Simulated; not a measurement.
# Dielectric response of RbCl (001) films

Wanted: ε of rocksalt RbCl (001) by finite fields on slabs, and the band edges against the vacuum where run.

Main program and level: unnamed code; plane-wave DFT, PBE, built-in PAW, in the first sound run; inputs show where later runs differ.

### Step 1. The structure

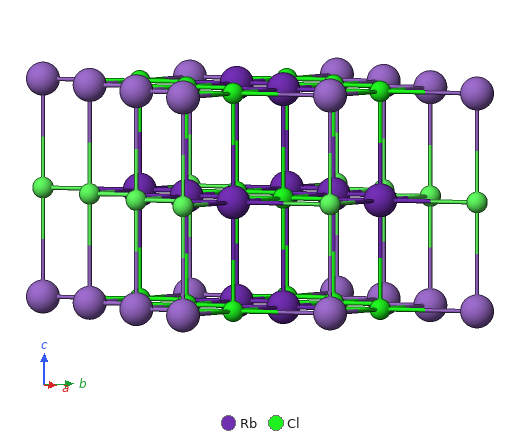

Start, viewed from the side, with the c axis up; rubidium purple, chlorine green. 2×1×1 cells are drawn. Some periodic images of atoms are drawn too.

The cell holds 6 atoms: 3 Rb and 3 Cl. Its edges and angles: a = 4.653 Å, b = 4.653 Å, c = 24.580 Å, α = 90.0°, β = 90.0°, γ = 90.0°. It derives from RbCl (rocksalt RbCl). Vacuum lies along c.

### Step 2. Relaxation, 6 atoms, units 3

The structure is relaxed first, because levels and dipoles at a surface follow the positions of the outer atoms.

The input, input.yaml:

```yaml
crystal:
  lattice:
    - [4.65276262, 0.0, 0.0]
    - [0.0, 4.65276262, 0.0]
    - [0.0, 0.0, 24.58]
  atoms:
    - { symbol: Rb, position: [0.5, 0.5, 0.3661513426] }
    - { symbol: Cl, position: [0.0, 0.0, 0.3661513426] }
    - { symbol: Rb, position: [0.0, 0.0, 0.5] }
    - { symbol: Cl, position: [0.5, 0.5, 0.5] }
    - { symbol: Rb, position: [0.5, 0.5, 0.6338486574] }
    - { symbol: Cl, position: [0.0, 0.0, 0.6338486574] }
kpoints:
  mp_grid: { grid: [6, 6, 1] }
hamiltonian:
  xc: pbe
scf:
  occupations: { method: fixed }
  convergence: { dr2_threshold: 1.0e-09 }
efield:
  axis: 3
  dipole_correction: true
  ramp_position: 0.97
  ramp_width: 0.06
relax:
  f_tol: 0.003
  max_steps: 100
output:
  write_potential: true
  write_density: true
  volumetric_format: npy
```

On the command line:

```sh
dft run input.yaml --threads 4 --pin off --max-ram 8192MiB --backend cpu --events-out ev --progress --plain --runs-dir out
```

Numbers of over 12 decimals in the logs are rounded to 6 here.

The log of the run:

```text
Engine: dft, aarch64-unknown-linux-gnu
Pseudopotentials: kind: paw
Pseudopotential: Rb, paw, valence charge 9, recommended cutoff 420 eV (normal), Rb.paw
Pseudopotential: Cl, paw, valence charge 7, recommended cutoff 420 eV (normal), Cl.paw
Functional definition: PBE
  parameter kappa = 0.804
  parameter beta = 0.066725
  exchange = pbe_x(kappa = kappa, mu = beta*pi^2/3)
  correlation = pbe_c(beta = beta)
Crystal: 6 atoms, lattice volume = 532.113 Å³
Basis set: ecut = 420 eV, 10395 PW (Γ), exchange–correlation on 64×64×360 points (8 copies of the dense FFT grid, shifted against one another)
Bands: 30, of which v1, the nominal top of the filled ones, is band 24 counted from 1 (23 counted from 0)
Symmetry: 8 space group operations
k-points: 10 of 36
Non-local potential: Rb, projectors of the file, l = 0: 3, l = 1: 2, l = 2: 2
Non-local potential: Cl, projectors of the file, l = 0: 2, l = 1: 2, l = 2: 2
PAW form: soft (Blöchl's): semilocal exchange-correlation on the pseudo side does not see the compensation charge
PAW one-centre angular grid: Rb, 110 points (default); XC on 64 Gauss nodes
PAW one-centre angular grid: Cl, 110 points (default); XC on 64 Gauss nodes
Initial density: superposition of atomic densities (neutral atoms: chi_scale 0, normalization atom), corrected by the library's trained network
Initial wavefunctions: pseudopotential atomic-orbital guess
Functional: x = pbe(κ = 0.804, μ = 0.219515), c = pbe(β = 0.066725)
SCF iter   1: F=—  HF=-13052.003240 eV  |F-HF|=—  |Δ(HF+E_count)|=         —  Δρ=3.74e-4  dr2=1.73e-3  ethr=1.77e-3  p=0.000 e·Å  D=2.51e-14 V/Å  ΔV_dip=-0.00 eV  dr2_dipole=9.90e-13  V_vac-E_F(+/−)=5.92/5.92 eV  ⟨swp⟩=5.8  Hψ=1229  notcnv=0  defer=35
efield: sawtooth ramp at fractional position 0.9700 (set: `efield.ramp_position`, or a place that a band, a saddle search or an elastic batch's reference lends), width 0.0600; the density the first Hamiltonian is built on has a dipole p = 0.000 e·Å; the dipole correction subtracts the counter field D = 2.51e-14 V/Å, which shifts the + side's vacuum level by -0.00 eV against the − side's; the planar-averaged density in the ramp window peaks in size at 1.4e-6 e/Å³
preconditioner: auto → Resta (q_TF=auto, 1.827 Å⁻¹)  ε∞=1.7  [insulator: Δε(μ)=4.769 eV  Ē_g=12.168 eV  n_scr=50 (ndim 8)  ℏωp=10.4 eV  f_vac=0.585  ε∞_Penn≈1.7  vacuum switching on, ρ_ref=1.1e-2 e/Å³]
SCF iter   2: F=—  HF=-13052.004961 eV  |F-HF|=—  |Δ(HF+E_count)|=   1.72e-3  Δρ=1.38e-4  dr2=1.13e-4  ethr=3.61e-6  p=0.000 e·Å  D=2.85e-7 V/Å  ΔV_dip=-0.00 eV  dr2_dipole=1.95e-12  V_vac-E_F(+/−)=5.96/5.96 eV  ⟨swp⟩=4.0  Hψ=812  notcnv=0  defer=40
density mixer auto → msr1: gapped (density of states about μ 0.00 of a free-electron gas's, 50 screened modes)
SCF iter   3: F=—  HF=-13052.005255 eV  |F-HF|=—  |Δ(HF+E_count)|=   2.93e-4  Δρ=6.30e-5  dr2=2.57e-5  ethr=2.35e-7  p=-0.000 e·Å  D=-1.81e-7 V/Å  ΔV_dip=0.00 eV  dr2_dipole=4.65e-13  V_vac-E_F(+/−)=5.97/5.97 eV  ⟨swp⟩=3.8  Hψ=562  notcnv=0  defer=39
SCF iter   4: F=—  HF=-13052.005386 eV  |F-HF|=—  |Δ(HF+E_count)|=   1.32e-4  Δρ=9.86e-6  dr2=5.75e-7  ethr=5.35e-8  p=0.000 e·Å  D=3.68e-7 V/Å  ΔV_dip=-0.00 eV  dr2_dipole=1.61e-12  V_vac-E_F(+/−)=5.97/5.97 eV  ⟨swp⟩=3.3  Hψ=512  notcnv=0  defer=40
SCF iter   5: F=—  HF=-13052.005486 eV  |F-HF|=—  |Δ(HF+E_count)|=   9.99e-5  Δρ=3.15e-6  dr2=4.58e-8  ethr=1.20e-9  p=-0.000 e·Å  D=-2.64e-8 V/Å  ΔV_dip=0.00 eV  dr2_dipole=2.68e-15  V_vac-E_F(+/−)=5.97/5.97 eV  ⟨swp⟩=2.0  Hψ=504  notcnv=0  defer=39
SCF iter   6: F=—  HF=-13052.005486 eV  |F-HF|=—  |Δ(HF+E_count)|=   2.35e-7  Δρ=6.53e-7  dr2=2.44e-9  ethr=9.54e-11  p=-0.000 e·Å  D=-3.38e-8 V/Å  ΔV_dip=0.00 eV  dr2_dipole=3.68e-15  V_vac-E_F(+/−)=5.97/5.97 eV  ⟨swp⟩=2.6  Hψ=501  notcnv=0  defer=39
SCF iter   7: F=-13052.005486 eV  HF=-13052.005486 eV  |F-HF|=2.69e-10  |Δ(HF+E_count)|=   7.05e-9  Δρ=1.90e-7  dr2=1.71e-10  ethr=2.08e-12  p=-0.000 e·Å  D=-1.16e-8 V/Å  ΔV_dip=0.00 eV  dr2_dipole=9.79e-16  V_vac-E_F(+/−)=5.97/5.97 eV  ⟨swp⟩=8.0  Hψ=1834  notcnv=0
SCF 1 converged in 7 iterations: F = -13052.005486 eV  dr2 = 1.71e-10
  greatest PAW one-centre occupation: 0.973 electrons in one spin orbital (limit 2), on the Rb atom at site 2 (counted from 0), in its partial waves of l = 0
relax step   1: F+E_penalty+E_count = -13052.00548621 eV  Δ(F+E_penalty+E_count) = +0.000e0 eV  max|allowed force component| = 6.147e-2 eV/Å  Δτ_max = 0.0000 Å  (7 SCF iters, accepted)
Initial density: handed on by an earlier stage of this run
Initial wavefunctions: those handed on with the density
iter 1 solved again at ethr=8.29e-6 eV; its pass at ethr=3.10e-3 eV (dr2=3.98e-3 eV) is discarded
SCF iter   1: F=—  HF=-13052.009774 eV  |F-HF|=—  |Δ(HF+E_count)|=         —  Δρ=4.27e-4  dr2=4.21e-3  ethr=8.29e-6  p=-0.000 e·Å  D=-1.16e-8 V/Å  ΔV_dip=0.00 eV  dr2_dipole=7.62e-15  V_vac-E_F(+/−)=5.97/5.97 eV  ⟨swp⟩=2.6  Hψ=1028  notcnv=0  defer=40
efield: sawtooth ramp at fractional position 0.9700 (set: `efield.ramp_position`, or a place that a band, a saddle search or an elastic batch's reference lends), width 0.0600; the density the first Hamiltonian is built on has a dipole p = -0.000 e·Å; the dipole correction subtracts the counter field D = -1.16e-8 V/Å, which shifts the + side's vacuum level by +0.00 eV against the − side's; the planar-averaged density in the ramp window peaks in size at 2.4e-7 e/Å³
preconditioner: auto → Resta (q_TF=auto, 1.827 Å⁻¹)  ε∞=1.7  [insulator: Δε(μ)=4.749 eV  Ē_g=12.124 eV  n_scr=50 (ndim 8)  ℏωp=10.4 eV  f_vac=0.583  ε∞_Penn≈1.7  vacuum switching on, ρ_ref=1.1e-2 e/Å³]
SCF iter   2: F=—  HF=-13052.008701 eV  |F-HF|=—  |Δ(HF+E_count)|=   1.07e-3  Δρ=2.07e-4  dr2=2.30e-4  ethr=8.29e-6  p=0.000 e·Å  D=1.06e-8 V/Å  ΔV_dip=-0.00 eV  dr2_dipole=3.27e-14  V_vac-E_F(+/−)=6.00/6.00 eV  ⟨swp⟩=3.4  Hψ=407  notcnv=0  defer=40  κ⁻¹=1.0e0(r=1)
density mixer auto → broyden: gapped, where msr1 would fit the directions that read negative (density of states about μ 0.00 of a free-electron gas's, 50 screened modes)
SCF iter   3: F=—  HF=-13052.008693 eV  |F-HF|=—  |Δ(HF+E_count)|=   7.70e-6  Δρ=8.53e-5  dr2=4.15e-5  ethr=4.79e-7  p=-0.000 e·Å  D=-4.03e-8 V/Å  ΔV_dip=0.00 eV  dr2_dipole=1.09e-14  V_vac-E_F(+/−)=6.00/6.00 eV  ⟨swp⟩=2.8  Hψ=426  notcnv=0  defer=40  κ⁻¹=2.0e-2(r=2)
SCF iter   4: F=—  HF=-13052.008699 eV  |F-HF|=—  |Δ(HF+E_count)|=   6.41e-6  Δρ=1.48e-5  dr2=7.04e-7  ethr=8.64e-8  p=0.000 e·Å  D=9.73e-11 V/Å  ΔV_dip=-0.00 eV  dr2_dipole=5.68e-15  V_vac-E_F(+/−)=6.00/6.00 eV  ⟨swp⟩=3.1  Hψ=491  notcnv=0  defer=40  κ⁻¹=2.5e-4(r=3)
[...]
preconditioner: auto → Resta (q_TF=auto, 1.827 Å⁻¹)  ε∞=1.7  [insulator: Δε(μ)=4.737 eV  Ē_g=12.122 eV  n_scr=50 (ndim 8)  ℏωp=10.4 eV  f_vac=0.581  ε∞_Penn≈1.7  vacuum switching on, ρ_ref=1.1e-2 e/Å³]
SCF iter   2: F=—  HF=-13052.009806 eV  |F-HF|=—  |Δ(HF+E_count)|=   5.40e-4  Δρ=1.83e-4  dr2=1.92e-4  ethr=5.79e-6  p=0.000 e·Å  D=5.87e-9 V/Å  ΔV_dip=-0.00 eV  dr2_dipole=1.01e-18  V_vac-E_F(+/−)=6.01/6.01 eV  ⟨swp⟩=2.7  Hψ=491  notcnv=0  defer=40  κ⁻¹=1.0e0(r=1)
density mixer auto → broyden: gapped, where msr1 would fit the directions that read negative (density of states about μ 0.00 of a free-electron gas's, 50 screened modes)
SCF iter   3: F=—  HF=-13052.009832 eV  |F-HF|=—  |Δ(HF+E_count)|=   2.66e-5  Δρ=7.90e-5  dr2=3.77e-5  ethr=3.99e-7  p=0.000 e·Å  D=3.50e-9 V/Å  ΔV_dip=-0.00 eV  dr2_dipole=1.77e-14  V_vac-E_F(+/−)=6.01/6.01 eV  ⟨swp⟩=2.8  Hψ=395  notcnv=0  defer=40  κ⁻¹=2.3e-2(r=2)
SCF iter   4: F=—  HF=-13052.009853 eV  |F-HF|=—  |Δ(HF+E_count)|=   2.03e-5  Δρ=1.28e-5  dr2=6.94e-7  ethr=7.85e-8  p=-0.000 e·Å  D=-5.71e-8 V/Å  ΔV_dip=0.00 eV  dr2_dipole=4.11e-16  V_vac-E_F(+/−)=6.00/6.00 eV  ⟨swp⟩=3.0  Hψ=422  notcnv=0  defer=40  κ⁻¹=4.9e-4(r=3)
SCF iter   5: F=—  HF=-13052.009965 eV  |F-HF|=—  |Δ(HF+E_count)|=   1.13e-4  Δρ=4.49e-6  dr2=6.15e-8  ethr=1.45e-9  p=-0.000 e·Å  D=-6.66e-8 V/Å  ΔV_dip=0.00 eV  dr2_dipole=1.57e-14  V_vac-E_F(+/−)=6.00/6.00 eV  ⟨swp⟩=2.0  Hψ=462  notcnv=0  defer=34  κ⁻¹=5.2e-5(r=4)
SCF iter   6: F=—  HF=-13052.009965 eV  |F-HF|=—  |Δ(HF+E_count)|=   6.08e-8  Δρ=9.81e-7  dr2=3.18e-9  ethr=1.28e-10  p=-0.000 e·Å  D=-2.40e-8 V/Å  ΔV_dip=0.00 eV  dr2_dipole=2.30e-15  V_vac-E_F(+/−)=6.00/6.00 eV  ⟨swp⟩=2.0  Hψ=493  notcnv=0  defer=35  κ⁻¹=5.2e-6(r=5)
SCF iter   7: F=-13052.009965 eV  HF=-13052.009965 eV  |F-HF|=5.93e-10  |Δ(HF+E_count)|=   4.98e-9  Δρ=2.73e-7  dr2=3.20e-10  ethr=2.08e-12  p=-0.000 e·Å  D=-3.89e-8 V/Å  ΔV_dip=0.00 eV  dr2_dipole=6.66e-16  V_vac-E_F(+/−)=6.00/6.00 eV  ⟨swp⟩=7.2  Hψ=1738  notcnv=0
SCF 3 converged in 7 iterations: F = -13052.009965 eV  dr2 = 3.20e-10
relax step   3: F+E_penalty+E_count = -13052.00996547 eV  Δ(F+E_penalty+E_count) = -1.155e-3 eV  max|allowed force component| = 3.360e-3 eV/Å  Δτ_max = 0.0283 Å  (7 SCF iters, accepted)
SCF iter   1: F=—  HF=-13052.009885 eV  |F-HF|=—  |Δ(HF+E_count)|=         —  Δρ=3.91e-5  dr2=3.83e-5  ethr=4.35e-7  p=-0.000 e·Å  D=-3.89e-8 V/Å  ΔV_dip=0.00 eV  dr2_dipole=1.65e-14  V_vac-E_F(+/−)=6.00/6.00 eV  ⟨swp⟩=3.0  Hψ=588  notcnv=0  defer=40
efield: sawtooth ramp at fractional position 0.9700 (set: `efield.ramp_position`, or a place that a band, a saddle search or an elastic batch's reference lends), width 0.0600; the density the first Hamiltonian is built on has a dipole p = -0.000 e·Å; the dipole correction subtracts the counter field D = -3.89e-8 V/Å, which shifts the + side's vacuum level by +0.00 eV against the − side's; the planar-averaged density in the ramp window peaks in size at 1.1e-7 e/Å³
preconditioner: auto → Resta (q_TF=auto, 1.827 Å⁻¹)  ε∞=1.7  [insulator: Δε(μ)=4.756 eV  Ē_g=12.150 eV  n_scr=50 (ndim 8)  ℏωp=10.4 eV  f_vac=0.581  ε∞_Penn≈1.7  vacuum switching on, ρ_ref=1.1e-2 e/Å³]
SCF iter   2: F=—  HF=-13052.009870 eV  |F-HF|=—  |Δ(HF+E_count)|=   1.45e-5  Δρ=1.90e-5  dr2=2.04e-6  ethr=7.98e-8  p=-0.000 e·Å  D=-4.81e-9 V/Å  ΔV_dip=0.00 eV  dr2_dipole=2.42e-14  V_vac-E_F(+/−)=6.01/6.01 eV  ⟨swp⟩=2.0  Hψ=453  notcnv=0  defer=32  κ⁻¹=1.0e0(r=1)
density mixer auto → broyden: gapped, where msr1 would fit the directions that read negative (density of states about μ 0.00 of a free-electron gas's, 50 screened modes)
SCF iter   3: F=—  HF=-13052.009975 eV  |F-HF|=—  |Δ(HF+E_count)|=   1.05e-4  Δρ=7.71e-6  dr2=3.44e-7  ethr=4.25e-9  p=0.000 e·Å  D=4.02e-8 V/Å  ΔV_dip=-0.00 eV  dr2_dipole=6.44e-15  V_vac-E_F(+/−)=6.01/6.01 eV  ⟨swp⟩=2.3  Hψ=467  notcnv=0  defer=20  κ⁻¹=1.9e-2(r=2)
SCF iter   4: F=—  HF=-13052.009975 eV  |F-HF|=—  |Δ(HF+E_count)|=   2.81e-8  Δρ=1.38e-6  dr2=5.92e-9  ethr=7.17e-10  p=0.000 e·Å  D=9.00e-9 V/Å  ΔV_dip=-0.00 eV  dr2_dipole=1.01e-15  V_vac-E_F(+/−)=6.01/6.01 eV  ⟨swp⟩=2.3  Hψ=488  notcnv=0  defer=26  κ⁻¹=2.0e-4(r=3)
SCF iter   5: F=-13052.009975 eV  HF=-13052.009975 eV  |F-HF|=3.78e-10  |Δ(HF+E_count)|=   5.29e-9  Δρ=3.49e-7  dr2=3.90e-10  ethr=2.08e-12  p=0.000 e·Å  D=2.21e-8 V/Å  ΔV_dip=-0.00 eV  dr2_dipole=4.62e-18  V_vac-E_F(+/−)=6.01/6.01 eV  ⟨swp⟩=8.3  Hψ=1836  notcnv=0
SCF 4 converged in 5 iterations: F = -13052.009975 eV  dr2 = 3.90e-10
relax step   4: F+E_penalty+E_count = -13052.00997537 eV  Δ(F+E_penalty+E_count) = -9.906e-6 eV  max|allowed force component| = 1.958e-4 eV/Å  Δτ_max = 0.0031 Å  (5 SCF iters, accepted)
NSCF: frozen V_eff on 10 k-points
the band table was solved once a step of the walk had ended and its energy, with any forces and stress, was formed, with the checks that follow a solve (2073 applications of the Hamiltonian). They found nothing against the state; the energy, forces and stress were not computed again (output.eigenvalues in the input reference)
SCF converged after 5 iterations
Stability not checked: this state was not tested for a lower state beside it, because the mixer in use, unlike msr1, does not test its closes by its own steps (another_mixer; see scf.mixing.algorithm and scf.lower_state_search)
Free energy (F): -13052.009975 eV
Harris-Foulkes:  -13052.009975 eV  (|F-HF|=3.78e-10)
Internal energy: -13052.009975 eV  (E = F + TS)
E sigma→0 (E₀):  -13052.009975 eV
Fermi energy:    -3.140759 eV
Dipole field:    D = 0.000000 V/Å  (p = 0.000000 e·Å, saw-weighted, corrected)
Work function:   Φ+ = 6.0060 eV   Φ− = 6.0060 eV
Levels:          The Fermi level and band energies are counted from a zero that moves with the ramp; work functions are not
--- Per-component energies (eV) ---
  E_band       = -523.168587
  E_kinetic    = 1063.420669
  E_local      = -17124.253895  (includes V_loc(G=0)·N_el)
  E_nonlocal   = 604.571078
  E_hartree    = 7907.555521
  E_xc         = -716.033450
  E_vxc        = -780.423931  (∫ρ·V_xc dr)
  E_paw        = -9831.947051  (= ΣΔE_a)
  E_vpaw       = -101.592820  (= ΣTr[D̂ρ^β])
  E_aug_tail   = 0.000267  (compensation charges beyond the density's cutoff)
  E_efield     = 0.000000  (sawtooth field / dipole correction)
  E_vefield    = -0.000000  (∫n·V_field dr)
  E_ewald      = 5044.676886
  E_smearing   = -0.000000  (= −TS)
  E_closure    = -0.000000  (closes the sum)
  Σ components = -13052.009975   (vs F -13052.009975, Δ=0.00e0)
--- Forces (eV/Å), atoms counted from 1 ---
  atom   1  Rb    -0.00000000     0.00000000    -0.00019580
  atom   2  Cl    -0.00000000     0.00000000     0.00004922
  atom   3  Rb     0.00000000     0.00000000    -0.00000012
  atom   4  Cl     0.00000000     0.00000000     0.00000020
  atom   5  Rb    -0.00000000     0.00000000     0.00019564
  atom   6  Cl     0.00000000     0.00000000    -0.00004917
  max |Σ_I F_I| component: 4.22e-8 eV/Å
--- Band table (eV; the first three rows and the last of 10) ---
  k-point 0: bands = [... 20 lower, -3.1544, -3.1544, -3.1408, -3.1408, 1.6169, 1.9752, 2.7034, 3.1412, ... 2 higher]
  k-point 1: bands = [... 20 lower, -3.3182, -3.2379, -3.2245, -3.2130, 1.9365, 2.2182, 2.9535, 3.4676, ... 2 higher]
  k-point 2: bands = [... 20 lower, -3.3675, -3.3597, -3.3515, -3.2620, 2.6697, 2.8286, 3.6252, 4.0348, ... 2 higher]
  k-point 9: bands = [... 20 lower, -3.3334, -3.2942, -3.2942, -3.1854, 3.2588, 3.2588, 4.1097, 4.1097, ... 2 higher]
--- Relaxed structure (4 steps of the walk, 4 accepted, 0 SCFs on fresh bases) ---
  F+E_penalty+E_count = -13052.00997537 eV   max|allowed force component| = 1.958e-4 eV/Å
  atoms:
    - { symbol: Rb, position: [0.5, 0.5, 0.364386] }
    - { symbol: Cl, position: [0, 0.0, 0.363530] }
    - { symbol: Rb, position: [0, 0.0, 0.500000] }
    - { symbol: Cl, position: [0.5, 0.5, 0.500000] }
    - { symbol: Rb, position: [0.5, 0.5, 0.635614] }
    - { symbol: Cl, position: [0, 0.0, 0.636470] }
```

Run time: 11 s. Hardware: 4 threads of Arm Neoverse V1, shared host; peak memory 0.74 GiB.

Relaxation path:

| step | energy less that of the first step (eV) | largest force component (eV/Å) |
| --- | --- | --- |
| 1 | 0.0000 | 0.0615 |
| 2 | -0.0033 | 0.0238 |
| 3 | -0.0045 | 0.0034 |
| 4 | -0.0045 | 0.0002 |

The run keeps the 8 symmetry operations that it works with, so distortions that break them were not tested.

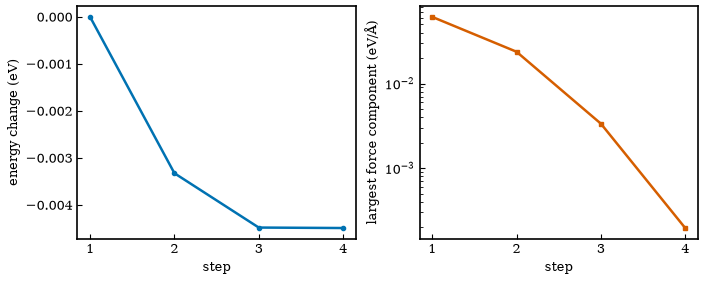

Energy and largest force along the relaxation.

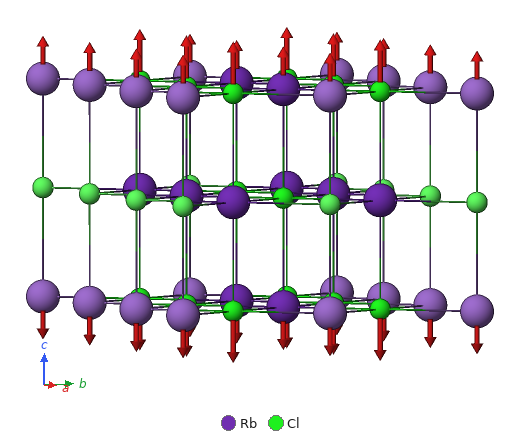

Displacements in the relaxation, exaggerated; the longest in the cell stands for 0.06 Å. 2×1×1 cells are drawn. Some periodic images of atoms are drawn too.

The atoms that moved most (Å):

| atom | dx | dy | dz | length |
| --- | --- | --- | --- | --- |
| Cl2 | 0.000 | 0.000 | -0.064 | 0.064 |
| Cl6 | 0.000 | 0.000 | 0.064 | 0.064 |
| Rb5 | 0.000 | 0.000 | 0.043 | 0.043 |
| Rb1 | 0.000 | 0.000 | -0.043 | 0.043 |

The relaxed structure:

```xyz
6
Lattice="4.6528 0.0000 0.0000 0.0000 4.6528 0.0000 0.0000 0.0000 24.5800" Properties=species:S:1:pos:R:3
Rb    2.3264    2.3264    8.9566
Cl    0.0000    0.0000    8.9356
Rb    0.0000    0.0000   12.2900
Cl    2.3264    2.3264   12.2900
Rb    2.3264    2.3264   15.6234
Cl    0.0000    0.0000   15.6444
```

This step gave:

```
gap on the k-mesh             : 4.758 eV
dipole along the normal       : 5.97e-8 e·Å
ionisation energy, upper face : 6.006 eV
electron affinity, upper face : 1.248 eV
```

Running mean over 3.29 Å of the planar mean; the ramp of the sawtooth is left out. The electron's electrostatic potential energy less the highest filled level by z:

| z (Å) | electron's electrostatic potential energy less the highest filled level (eV) |
| --- | --- |
| 4 | 6.01 |
| 6 | 5.94 |
| 8 | 0.901 |
| 10 | 0.553 |
| 12 | 0.457 |
| 14 | 0.686 |
| 16 | 0.525 |
| 18 | 5.60 |
| 20 | 6.00 |

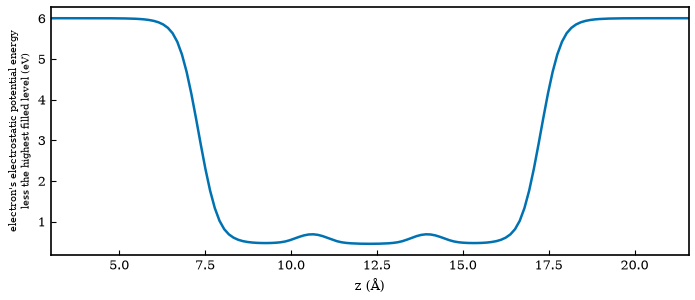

Electron's electrostatic potential energy less the highest filled level, plotted against z.

The relaxation took 4 steps and lowered the energy by 0.0045 eV; the largest force on the free atoms ends at 2.0e-4 eV/Å.

The gap is 4.76 eV, with the valence edge 6.01 eV and the conduction edge 1.25 eV under the upper vacuum level.

(Part 1 of 5 ends here.)

[Logs are printed without paths, hosts, clocks, repeated set-up lines and the standing remarks that a program may print on its own settings, such as how far it seeks lower states.]

[Hosts, paths, dates, database ids (printed as entryN), source tags and the programs' standing remarks are cut or masked in the printed files.]

[Maps of the electrostatic potential energy from the program leave out the sawtooth potential of an applied field or a dipole correction, so their vacuum need not be flat; planar profiles and work functions include it.]
